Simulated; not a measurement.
# TiMo: a trial structure relaxed

Where does this trial cell of TiMo go when cell and atoms are let free?

Method: DFT PBE, scalar-relativistic, plane waves, PAW.

## Step 1: The structure to begin with

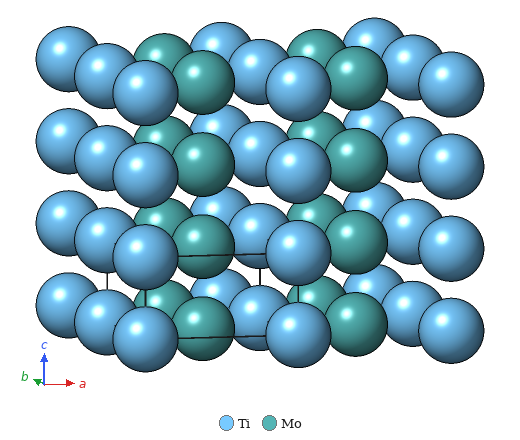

The starting structure, seen slightly off an axis (titanium blue, molybdenum teal). 2×2×3 cells are drawn. Atoms on the faces are drawn again on the opposite ones.

As a file:

```cif
data_structure
_symmetry_space_group_name_H-M 'P 1'
_symmetry_Int_Tables_number 1
_cell_length_a 3.9551
_cell_length_b 3.9551
_cell_length_c 2.0717
_cell_angle_alpha 90.000
_cell_angle_beta 90.000
_cell_angle_gamma 90.000
_cell_volume 32.41
loop_
_atom_site_label
_atom_site_type_symbol
_atom_site_fract_x
_atom_site_fract_y
_atom_site_fract_z
_atom_site_occupancy
Ti1 Ti 0.00000 0.00000 0.00000 1
Mo1 Mo 0.50000 0.50000 0.00000 1
```

The cell is invented: random cell by space group and Wyckoff sites (P4/mmm, No. 123). The dimensions are guesses.

## Step 2: The guess as it stands, on a coarse mesh

input.yaml

```yaml
crystal:
  lattice:
    - [3.95510379, 0.0, 0.0]
    - [0.0, 3.95510379, 0.0]
    - [0.0, 0.0, 2.07170472]
  atoms:
    - { symbol: Ti, position: [0.0, 0.0, 0.0] }
    - { symbol: Mo, position: [0.5, 0.5, 0.0] }
basis:
  ecutwfc: 420
kpoints:
  mp_grid: { grid: [4, 4, 8] }
hamiltonian:
  xc: pbe
scf:
  occupations: { method: gaussian, width: 0.1 }
  lower_state_search: "off"
output:
  forces: true
  stress: true
  eigenvalues: true
```

On the command line:

```bash
$ dft run input.yaml --threads 1 --pin off --max-ram 2560MiB --backend cpu --events-out ev --progress --plain --runs-dir out
```

What it wrote (excerpt; [...] marks lines left out):

```text
Warning: RAYON_NUM_THREADS=1 ignored (pool sized by the plan → 1); use --threads N
[...]
Pseudopotentials: kind: paw
Pseudopotential: Ti, paw, valence charge 12, recommended cutoff 420 eV (normal), Ti.paw
Pseudopotential: Mo, paw, valence charge 14, recommended cutoff 420 eV (normal), Mo.paw
Functional definition: PBE
[...]
Crystal: 2 atoms, lattice volume = 32.407 Å³
Basis set: ecut = 420 eV, 663 PW (Γ), exchange–correlation on 54×54×30 points (8 copies of the dense FFT grid, shifted against one another)
Bands: 17, of which v1, the nominal top of the filled ones, is band 13 counted from 1 (12 counted from 0)
Symmetry: 16 space group operations
Space group: P4/mmm (ITA 123), of the structure as read, at distance tolerance 3.2e-5 Å
[...]
SCF converged after 7 iterations
Free energy (F): -7452.024724 eV
[...]
E sigma→0 (E₀):  -7452.020543 eV
Entropy (-TS):   -0.008363 eV (-4.181 meV/atom)
Fermi energy:    17.026259 eV
[...]
--- Forces (eV/Å), atoms counted from 1 ---
  atom   1  Ti    -0.00000000     0.00000000     0.00000000
  atom   2  Mo     0.00000000     0.00000000     0.00000000
[...]
--- Stress (GPa, compression-positive) ---
        6.370950       0.000000       0.000000
        0.000000       6.370950       0.000000
        0.000000       0.000000      99.063158
  P = ⅓ Tr σ = 37.2684 GPa (372.684 kbar)
--- Band table (eV; the first three rows and the last of 30) ---
  k-point 0: bands = ["-44.6637", "-39.3891", "-18.3839", "-18.3839", "-15.5261", "-15.5261", "-14.6956", "-12.7683", "10.6328", "12.0301", "12.6498", "13.7726", "15.5752", "19.8348", "21.1481", "21.1709", "21.1709"]
[...]
```

Wall time 2.4 s (1 thread of Intel Xeon at 2.70GHz, shared host); peak memory 0.32 GiB.

Read-out: pressure 37.3 GPa, largest force 0.00 eV/Å, gap on this mesh none (metal). A cheap, loose relaxation comes first.

## Step 3: A loose first relaxation

input.yaml, as its differences from that of step 2:

```diff
@@ -21 +21,6 @@
   eigenvalues: true
+relax:
+  adjacent_minimum: "off"
+  f_tol: 0.04
+  max_steps: 70
+  cell: { stress_tol: 0.4 }
```

On the command line:

```bash
$ dft run input.yaml --threads 1 --pin off --max-ram 2560MiB --backend cpu --events-out ev --progress --plain --runs-dir out
```

What it wrote:

```text
Warning: RAYON_NUM_THREADS=1 ignored (pool sized by the plan → 1); use --threads N
Engine: dft, x86_64-unknown-linux-gnu
[... 4 set-up lines as earlier in the session ...]
  parameter kappa = 0.804
  parameter beta = 0.06672455060314922
  exchange = pbe_x(kappa = kappa, mu = beta*pi^2/3)
  correlation = pbe_c(beta = beta)
Crystal: 2 atoms, lattice volume = 32.407 Å³
Basis set: ecut = 420 eV, 663 PW (Γ), exchange–correlation on 54×54×30 points (8 copies of the dense FFT grid, shifted against one another)
Bands: 17, of which v1, the nominal top of the filled ones, is band 13 counted from 1 (12 counted from 0)
[... 2 set-up lines as earlier in the session ...]
k-points: 30 of 128
Non-local potential: Ti, projectors of the file, l = 0: 3, l = 1: 2, l = 2: 3, l = 3: 1
Non-local potential: Mo, projectors of the file, l = 0: 3, l = 1: 2, l = 2: 2, l = 3: 1
PAW form: soft (Blöchl's): semilocal exchange-correlation on the pseudo side does not see the compensation charge
PAW one-centre angular grid: Ti, 590 points (default); XC on 64 Gauss nodes
PAW one-centre angular grid: Mo, 590 points (default); XC on 64 Gauss nodes
Initial density: superposition of atomic densities (neutral atoms: chi_scale 0, normalization atom), corrected by the library's trained network
Initial wavefunctions: pseudopotential atomic-orbital guess
Functional: x = pbe(κ = 0.804, μ = 0.2195149727645171), c = pbe(β = 0.06672455060314922)
SCF iter   1: F=—  HF=-7452.061976 eV  |F-HF|=—  |Δ(HF+E_count)|=         —  Δρ=2.58e-2  dr2=2.43e-1  ethr=1.77e-3  ⟨swp⟩=5.0  Hψ=2317  notcnv=0
preconditioner: auto → none  [metal: Δε(μ)=0.033 eV  Ē_g=4.539 eV  σ=0.100 eV  W_gap=0.18  n_scr=8 (ndim 8)  ℏωp=20.6 eV  f_vac=0.000  D(μ)=1.18/eV (n_scr^D=8)  sad-step TF]
SCF iter   2: F=—  HF=-7452.044021 eV  |F-HF|=—  |Δ(HF+E_count)|=   1.80e-2  Δρ=1.74e-2  dr2=1.54e-1  ethr=9.36e-4  ⟨swp⟩=1.0  Hψ=750  notcnv=0
SCF iter   3: F=—  HF=-7452.025064 eV  |F-HF|=—  |Δ(HF+E_count)|=   1.90e-2  Δρ=2.80e-3  dr2=1.66e-3  ethr=5.92e-4  ⟨swp⟩=2.0  Hψ=632  notcnv=0
SCF iter   4: F=—  HF=-7452.024744 eV  |F-HF|=—  |Δ(HF+E_count)|=   3.19e-4  Δρ=9.73e-4  dr2=5.07e-4  ethr=6.40e-6  ⟨swp⟩=2.1  Hψ=911  notcnv=0
SCF iter   5: F=—  HF=-7452.024691 eV  |F-HF|=—  |Δ(HF+E_count)|=   5.28e-5  Δρ=1.65e-4  dr2=1.06e-5  ethr=1.95e-6  ⟨swp⟩=1.4  Hψ=525  notcnv=0
SCF iter   6: F=—  HF=-7452.024724 eV  |F-HF|=—  |Δ(HF+E_count)|=   3.29e-5  Δρ=4.38e-5  dr2=6.86e-7  ethr=4.09e-8  ⟨swp⟩=2.0  Hψ=630  notcnv=0  defer=1
SCF iter   7: F=-7452.024724 eV  HF=-7452.024724 eV  |F-HF|=2.43e-8  |Δ(HF+E_count)|=   8.69e-8  Δρ=8.37e-6  dr2=3.04e-8  ethr=3.85e-10  ⟨swp⟩=5.2  Hψ=1980  notcnv=0
SCF 1 converged in 7 iterations: F = -7452.024724 eV  dr2 = 3.04e-8
relax step   1: F+E_penalty+E_count = -7452.02472422 eV  Δ(F+E_penalty+E_count) = +0.000e0 eV  max|allowed force component| = 2.544e-29 eV/Å  Δτ_max = 0.0000 Å  P = +37.268 GPa  Ω = 32.407 Å³  (7 SCF iters, dr2 threshold 1.00e-7 eV, accepted)
Crystal: 2 atoms, lattice volume = 34.316 Å³
Basis set: ecut = 420 eV, 679 PW (Γ), exchange–correlation on 54×54×30 points (8 copies of the dense FFT grid, shifted against one another)
Initial density: handed on by an earlier stage of this run
Initial wavefunctions: those handed on with the density
SCF iter   1: F=—  HF=-7452.897517 eV  |F-HF|=—  |Δ(HF+E_count)|=         —  Δρ=4.42e-2  dr2=1.39e0  ethr=3.10e-3  ⟨swp⟩=7.1  Hψ=2459  notcnv=0
preconditioner: auto → none  [metal: Δε(μ)=0.023 eV  Ē_g=4.214 eV  σ=0.100 eV  W_gap=0.13  n_scr=8 (ndim 8)  ℏωp=20.0 eV  f_vac=0.000  D(μ)=3.91/eV (n_scr^D=50)]
SCF iter   2: F=—  HF=-7452.792117 eV  |F-HF|=—  |Δ(HF+E_count)|=   1.05e-1  Δρ=1.51e-2  dr2=1.61e-1  ethr=3.10e-3  ⟨swp⟩=2.0  Hψ=806  notcnv=0
SCF iter   3: F=—  HF=-7452.780560 eV  |F-HF|=—  |Δ(HF+E_count)|=   1.16e-2  Δρ=6.94e-3  dr2=3.62e-2  ethr=6.18e-4  ⟨swp⟩=2.1  Hψ=599  notcnv=0  defer=1
SCF iter   4: F=—  HF=-7452.776813 eV  |F-HF|=—  |Δ(HF+E_count)|=   3.75e-3  Δρ=1.54e-3  dr2=1.24e-3  ethr=1.39e-4  ⟨swp⟩=2.0  Hψ=574  notcnv=0  defer=1
SCF iter   5: F=—  HF=-7452.776728 eV  |F-HF|=—  |Δ(HF+E_count)|=   8.46e-5  Δρ=4.00e-4  dr2=3.10e-5  ethr=4.78e-6  ⟨swp⟩=1.8  Hψ=559  notcnv=0  defer=1
SCF iter   6: F=—  HF=-7452.776787 eV  |F-HF|=—  |Δ(HF+E_count)|=   5.85e-5  Δρ=9.85e-5  dr2=2.67e-6  ethr=1.19e-7  ⟨swp⟩=2.5  Hψ=867  notcnv=0  defer=1
SCF iter   7: F=-7452.776786 eV  HF=-7452.776786 eV  |F-HF|=1.15e-8  |Δ(HF+E_count)|=   3.73e-7  Δρ=1.29e-5  dr2=2.13e-8  ethr=7.69e-10  ⟨swp⟩=3.3  Hψ=2129  notcnv=0
the search or the solves at the SCF's close seem to have found levels that the self-consistency loop had missed (the run counts 1). By its estimate they hold under 1e-12 electrons; where the run keeps them, the occupations were computed again with them
SCF 2 converged in 7 iterations: F = -7452.776786 eV  dr2 = 2.13e-8
relax step   2: F+E_penalty+E_count = -7452.77678645 eV  Δ(F+E_penalty+E_count) = -7.521e-1 eV  max|allowed force component| = 1.637e-29 eV/Å  Δτ_max = 0.0000 Å  P = +16.663 GPa  Ω = 34.316 Å³  energy of the carried Pulay correction = -7.145e-4 eV  (7 SCF iters, dr2 threshold 2.00e-7 eV, accepted)
Crystal: 2 atoms, lattice volume = 34.874 Å³
Basis set: ecut = 420 eV, 671 PW (Γ), exchange–correlation on 54×54×30 points (8 copies of the dense FFT grid, shifted against one another)
iter 1 solved again at ethr=1.08e-3 eV; its pass at ethr=3.10e-3 eV (dr2=2.80e-1 eV) is discarded
SCF iter   1: F=—  HF=-7453.319413 eV  |F-HF|=—  |Δ(HF+E_count)|=         —  Δρ=2.29e-2  dr2=2.82e-1  ethr=1.08e-3  ⟨swp⟩=1.0  Hψ=3238  notcnv=0
preconditioner: auto → none  [metal: Δε(μ)=0.047 eV  Ē_g=3.951 eV  σ=0.100 eV  W_gap=0.26  n_scr=8 (ndim 8)  ℏωp=19.9 eV  f_vac=0.000  D(μ)=2.55/eV (n_scr^D=38)]
SCF iter   2: F=—  HF=-7453.271797 eV  |F-HF|=—  |Δ(HF+E_count)|=   4.76e-2  Δρ=1.01e-2  dr2=6.86e-2  ethr=1.08e-3  ⟨swp⟩=2.3  Hψ=657  notcnv=0
SCF iter   3: F=—  HF=-7453.266391 eV  |F-HF|=—  |Δ(HF+E_count)|=   5.41e-3  Δρ=2.48e-3  dr2=2.82e-3  ethr=2.64e-4  ⟨swp⟩=1.4  Hψ=609  notcnv=0
SCF iter   4: F=—  HF=-7453.266021 eV  |F-HF|=—  |Δ(HF+E_count)|=   3.70e-4  Δρ=6.06e-4  dr2=7.82e-5  ethr=1.08e-5  ⟨swp⟩=2.1  Hψ=635  notcnv=0
SCF iter   5: F=—  HF=-7453.266071 eV  |F-HF|=—  |Δ(HF+E_count)|=   5.01e-5  Δρ=1.60e-4  dr2=3.11e-6  ethr=3.01e-7  ⟨swp⟩=2.0  Hψ=654  notcnv=0
SCF iter   6: F=-7453.266072 eV  HF=-7453.266072 eV  |F-HF|=8.63e-9  |Δ(HF+E_count)|=   1.18e-6  Δρ=2.08e-5  dr2=7.16e-8  ethr=7.69e-10  ⟨swp⟩=6.3  Hψ=2432  notcnv=0
SCF 3 converged in 6 iterations: F = -7453.266072 eV  dr2 = 7.16e-8
relax step   3: F+E_penalty+E_count = -7453.26607249 eV  Δ(F+E_penalty+E_count) = -4.893e-1 eV  max|allowed force component| = 2.603e-29 eV/Å  Δτ_max = 0.0000 Å  P = +7.890 GPa  Ω = 34.874 Å³  energy of the carried Pulay correction = -1.061e-3 eV  (6 SCF iters, dr2 threshold 2.00e-7 eV, accepted)
[... from here on, the SCF cycles and remarks between the steps are left out ...]
relax step   4: F+E_penalty+E_count = -7453.69088490 eV  Δ(F+E_penalty+E_count) = -4.248e-1 eV  max|allowed force component| = 1.420e-29 eV/Å  Δτ_max = 0.0000 Å  P = +9.320 GPa  Ω = 33.613 Å³  energy of the carried Pulay correction = -8.981e-4 eV  (6 SCF iters, dr2 threshold 2.00e-7 eV, accepted)
relax step   5: F+E_penalty+E_count = -7453.92674117 eV  Δ(F+E_penalty+E_count) = -2.359e-1 eV  max|allowed force component| = 9.368e-30 eV/Å  Δτ_max = 0.0000 Å  P = +5.430 GPa  Ω = 33.737 Å³  energy of the carried Pulay correction = -1.133e-3 eV  (6 SCF iters, dr2 threshold 2.00e-7 eV, accepted)
relax step   6: F+E_penalty+E_count = -7453.97770825 eV  Δ(F+E_penalty+E_count) = -5.097e-2 eV  max|allowed force component| = 0.000e0 eV/Å  Δτ_max = 0.0000 Å  P = +1.701 GPa  Ω = 34.367 Å³  energy of the carried Pulay correction = -1.425e-3 eV  (6 SCF iters, dr2 threshold 2.00e-7 eV, accepted)
relax step   7: F+E_penalty+E_count = -7453.98521776 eV  Δ(F+E_penalty+E_count) = -7.510e-3 eV  max|allowed force component| = 2.367e-30 eV/Å  Δτ_max = 0.0000 Å  P = -0.233 GPa  Ω = 34.707 Å³  energy of the carried Pulay correction = -1.588e-3 eV  (6 SCF iters, dr2 threshold 2.00e-7 eV, accepted)
relax step   8: F+E_penalty+E_count = -7454.02499053 eV  Δ(F+E_penalty+E_count) = -3.977e-2 eV  max|allowed force component| = 5.325e-30 eV/Å  Δτ_max = 0.0000 Å  P = +1.461 GPa  Ω = 34.707 Å³  stress off target by 4.22e0 GPa  SCF on the basis re-selected at this cell (its energy is not comparable with the rows above)  (6 SCF iters)
relax step   9: F+E_penalty+E_count = -7454.03068047 eV  Δ(F+E_penalty+E_count) = -5.690e-3 eV  max|allowed force component| = 6.548e-29 eV/Å  Δτ_max = 0.0000 Å  P = +0.271 GPa  Ω = 35.014 Å³  energy of the carried Pulay correction = -6.656e-5 eV  (6 SCF iters, dr2 threshold 2.00e-7 eV, accepted)
relax step  10: F+E_penalty+E_count = -7454.03076551 eV  Δ(F+E_penalty+E_count) = -8.504e-5 eV  max|allowed force component| = 4.102e-29 eV/Å  Δτ_max = 0.0000 Å  P = -0.035 GPa  Ω = 35.097 Å³  energy of the carried Pulay correction = -8.535e-5 eV  (6 SCF iters, dr2 threshold 2.00e-7 eV, accepted)
iter 1 solved again at ethr=2.28e-8 eV; its pass at ethr=3.10e-3 eV (dr2=5.94e-6 eV) is discarded
SCF iter   1: F=—  HF=-7454.030808 eV  |F-HF|=—  |Δ(HF+E_count)|=         —  Δρ=9.43e-5  dr2=1.01e-7  ethr=2.28e-8  ⟨swp⟩=3.3  Hψ=3740  notcnv=0
preconditioner: auto → Kerker (q_TF=auto, 2.595 Å⁻¹)  [metal: Δε(μ)=0.066 eV  Ē_g=3.701 eV  σ=0.100 eV  W_gap=0.33  n_scr=10 (ndim 8)  ℏωp=19.8 eV  f_vac=0.000  D(μ)=2.65/eV (n_scr^D=30)]
SCF iter   2: F=—  HF=-7454.030838 eV  |F-HF|=—  |Δ(HF+E_count)|=   3.00e-5  Δρ=4.80e-5  dr2=2.54e-8  ethr=3.89e-10  ⟨swp⟩=2.7  Hψ=820  notcnv=0
iter 3 did not close the SCF: its close was put off for the readings that it lacked (scf_convergence_deferred on its scf_iter line)
SCF iter   3: F=-7454.030840 eV  HF=-7454.030840 eV  |F-HF|=6.66e-9  |Δ(HF+E_count)|=   2.25e-6  Δρ=2.84e-6  dr2=3.04e-10  ethr=9.78e-11  ⟨swp⟩=2.0  Hψ=815  notcnv=0
iter 4 did not close the SCF: its close was put off for the readings that it lacked (scf_convergence_deferred on its scf_iter line)
SCF iter   4: F=-7454.030840 eV  HF=-7454.030840 eV  |F-HF|=3.64e-12  |Δ(HF+E_count)|=   6.79e-9  Δρ=3.05e-7  dr2=1.36e-11  ethr=1.17e-12  ⟨swp⟩=1.4  Hψ=597  notcnv=0
iter 5 did not close the SCF: its close was put off for the readings that it lacked (scf_convergence_deferred on its scf_iter line)
SCF iter   5: F=-7454.030840 eV  HF=-7454.030840 eV  |F-HF|=1.82e-12  |Δ(HF+E_count)|=  7.28e-12  Δρ=6.24e-8  dr2=8.60e-13  ethr=1.00e-12  ⟨swp⟩=1.0  Hψ=510  notcnv=0
iter 6 did not close the SCF: its close was put off for the readings that it lacked (scf_convergence_deferred on its scf_iter line)
SCF iter   6: F=-7454.030840 eV  HF=-7454.030840 eV  |F-HF|=9.09e-13  |Δ(HF+E_count)|=  9.09e-13  Δρ=1.13e-8  dr2=5.45e-14  ethr=1.00e-12  ⟨swp⟩=1.0  Hψ=510  notcnv=0
SCF iter   7: F=-7454.030840 eV  HF=-7454.030840 eV  |F-HF|=0.00e0  |Δ(HF+E_count)|=    0.00e0  Δρ=3.13e-9  dr2=2.14e-15  ethr=1.00e-12  ⟨swp⟩=1.0  Hψ=1140  notcnv=0
SCF 11 converged in 7 iterations: F = -7454.030840 eV  dr2 = 2.14e-15
relax step  11: F+E_penalty+E_count = -7454.03084012 eV  Δ(F+E_penalty+E_count) = -7.461e-5 eV  max|allowed force component| = 6.626e-29 eV/Å  Δτ_max = 0.0000 Å  P = -0.042 GPa  Ω = 35.097 Å³  stress off target by 6.83e-2 GPa  SCF on the basis re-selected at this cell (its energy is not comparable with the rows above)  (7 SCF iters)
basis re-selected at this cell: Δ(F+E_penalty+E_count) = -7.461e-5 eV, ΔP = -0.007 GPa vs the last step (what re-selecting the basis moved, of the pressure what is left beyond the Pulay correction that the steps carried, after the strain that the cell walked since its last selection, with what the two solves' SCF thresholds leave and, on support functions, any second-order correction that the steps lacked; it is no measure of the basis error at this ecutwfc). This SCF's stress stands 6.83e-2 GPa from its target on what of the cell is left free (relax.cell.stress_tol is 4.00e-1 GPa) and its largest allowed force component is 6.63e-29 eV/Å (relax.f_tol is 4.00e-2 eV/Å): within both
SCF converged after 7 iterations
Free energy (F): -7454.030840 eV
Harris-Foulkes:  -7454.030840 eV  (|F-HF|=0.00e0)
Internal energy: -7454.017574 eV  (E = F + TS)
E sigma→0 (E₀):  -7454.024207 eV
Entropy (-TS):   -0.013266 eV (-6.633 meV/atom)
Fermi energy:    15.351069 eV
--- Per-component energies (eV) ---
  E_band       = -253.489556
  E_kinetic    = 716.257990
  E_local      = -1801.099108  (includes V_loc(G=0)·N_el)
  E_nonlocal   = 155.070065
  E_hartree    = 672.078880
  E_xc         = -280.297964
  E_vxc        = -350.092127  (∫ρ·V_xc dr)
  E_paw        = -4250.773601  (= ΣΔE_a)
  E_vpaw       = -317.784318  (= ΣTr[D̂ρ^β])
  E_aug_tail   = 0.000183  (compensation charges beyond the density's cutoff)
  E_ewald      = -2665.254018
  E_smearing   = -0.013266  (= −TS)
  E_closure    = 0.000000  (closes the sum)
  Σ components = -7454.030840   (vs F -7454.030840, Δ=0.00e0)
--- Forces (eV/Å), atoms counted from 1 ---
  atom   1  Ti     0.00000000    -0.00000000     0.00000000
  atom   2  Mo     0.00000000     0.00000000     0.00000000
  max |Σ_I F_I| component: 1.20e-28 eV/Å
--- Stress (GPa, compression-positive) ---
       -0.068251       0.000000       0.000000
        0.000000      -0.068251       0.000000
        0.000000       0.000000       0.009122
  P = ⅓ Tr σ = -0.0425 GPa (-0.425 kbar)
--- Band table (eV; the first three rows and the last of 30) ---
  k-point 0: bands = ["-45.0102", "-40.9346", "-19.2177", "-19.2177", "-18.4007", "-17.0929", "-17.0929", "-16.7247", "9.5301", "11.5163", "12.3595", "12.8964", "14.9596", "17.5701", "17.5701", "19.5962", "19.5962"]
  k-point 1: bands = ["-44.9826", "-40.9144", "-19.1925", "-19.1925", "-18.6212", "-17.0783", "-17.0783", "-16.8641", "9.9698", "11.7080", "12.9147", "13.0086", "15.5539", "16.3625", "16.3625", "19.1539", "19.1539"]
  k-point 2: bands = ["-44.9151", "-40.8653", "-19.1333", "-19.1311", "-19.1311", "-17.1924", "-17.0427", "-17.0427", "11.0440", "12.2189", "13.2935", "14.2691", "14.6191", "14.6191", "17.3097", "18.2482", "18.2482"]
  k-point 29: bands = ["-44.8079", "-40.7988", "-19.7906", "-19.1483", "-19.1483", "-17.6448", "-16.9462", "-16.9462", "11.4272", "11.4272", "14.1213", "14.8837", "17.2238", "17.6991", "17.6991", "17.9955", "20.7044"]
--- Relaxed structure (9 steps of the walk, 9 accepted, 2 SCFs on fresh bases) ---
  F+E_penalty+E_count = -7454.03084012 eV   max|allowed force component| = 6.626e-29 eV/Å   (the final SCF, on the basis selected at the relaxed cell)
  cell:  # Å, volume = 35.0965 Å³
    - [3.6729363909084043, -2.5235808163319158e-33, 0.0]
    - [-2.5235808163319158e-33, 3.6729363909084043, 0.0]
    - [0.0, 0.0, 2.601582174543218]
  atoms:
    - { symbol: Ti, position: [5.3259939271367105e-36, 3.804281376520686e-36, 0.0] }
    - { symbol: Mo, position: [0.49999999999999994, 0.49999999999999994, 0.0] }
```

Run time: 23 s. Hardware: 1 thread of Intel Xeon at 2.70GHz, shared host; peak memory 0.34 GiB.

The steps of the relaxation:

```
step  energy from step 1 (eV/cell)  largest force component (eV/Å)  pressure (GPa)  volume (Å³)
   1                        0.0000                          0.0000           37.27        32.41
   2                       -0.7521                          0.0000           16.66        34.32
   3                       -1.2413                          0.0000            7.89        34.87
   4                       -1.6662                          0.0000            9.32        33.61
   5                       -1.9020                          0.0000            5.43        33.74
   6                       -1.9530                          0.0000            1.70        34.37
   7                       -1.9605                          0.0000           -0.23        34.71
   8                       -2.0003                          0.0000            1.46        34.71
   9                       -2.0060                          0.0000            0.27        35.01
  10                       -2.0060                          0.0000           -0.04        35.10
  11                       -2.0061                          0.0000           -0.04        35.10
```

Step 1 is the start. Steps 8, 11 each repeat the geometry before them on a plane-wave basis chosen anew, so the energy can jump there without any move.

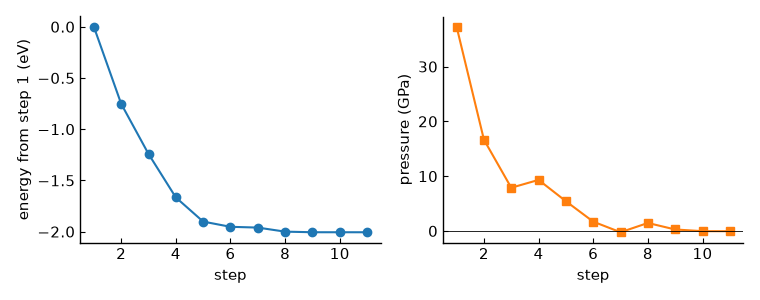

Energy and pressure along the relaxation.

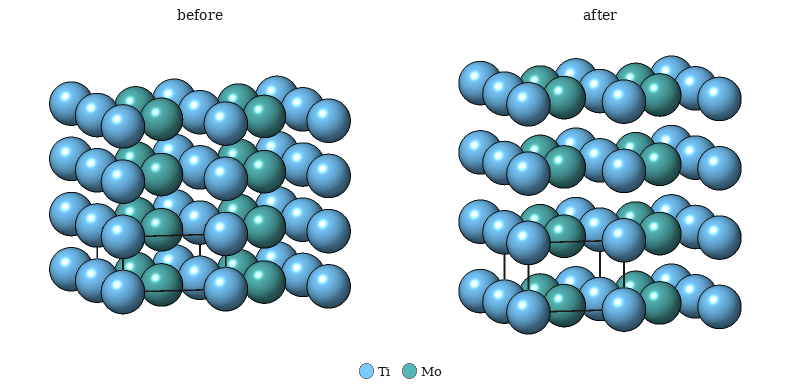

Before and after, at one scale.

|  | before | after | change |
| --- | --- | --- | --- |
| a (Å) | 3.955 | 3.673 | -7.1 % |
| b (Å) | 3.955 | 3.673 | -7.1 % |
| c (Å) | 2.072 | 2.602 | +25.6 % |
| volume (Å³/atom) | 16.20 | 17.55 | +8.3 % |
| shortest distance (Å) | 2.072 | 2.597 | +25.4 % |
| space group (0.01 Å) | P4/mmm | P4/mmm | same |

Forces and stress were held to the start's 16 operations: a distortion of lower symmetry was not tested.

[end of part 1 of 2]
